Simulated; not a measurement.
```xyz
8
charge 0, multiplicity 1
O     2.4407    1.0531    0.0794
C     1.5618    0.4326    0.8942
C     0.3632    0.0050    0.5671
Si   -1.1611   -0.5450    0.1731
H     2.0302    1.1271   -0.7915
H    -2.3686    0.2968    0.3008
H     1.9785    0.3237    1.8934
H    -1.4073   -1.9080   -0.3412
```

Work out the structure from the coordinates.

It has 8 atoms: 2 carbon, 4 hydrogen, 1 oxygen and 1 silicon (C₂H₄OSi). This geometry has Cs symmetry. Coordination: 1 O bent; 1 C trigonal planar; 1 C linear; 1 Si trigonal planar.

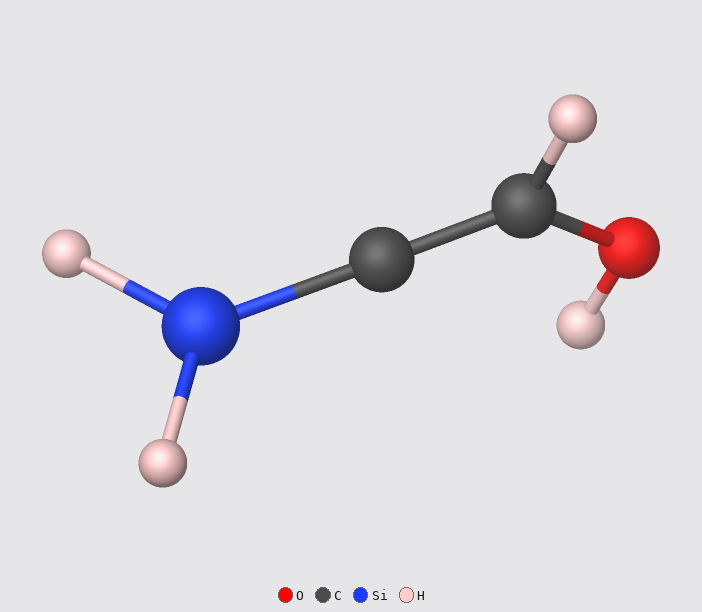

(Drawn from a calculation with the program.)

Run time: the B3LYP-D4/def2-TZVPP run behind this (8 atoms in its input) took 4.6 s of wall time on 2 threads of Arm Neoverse N1. The host was shared, and the program was a development build.
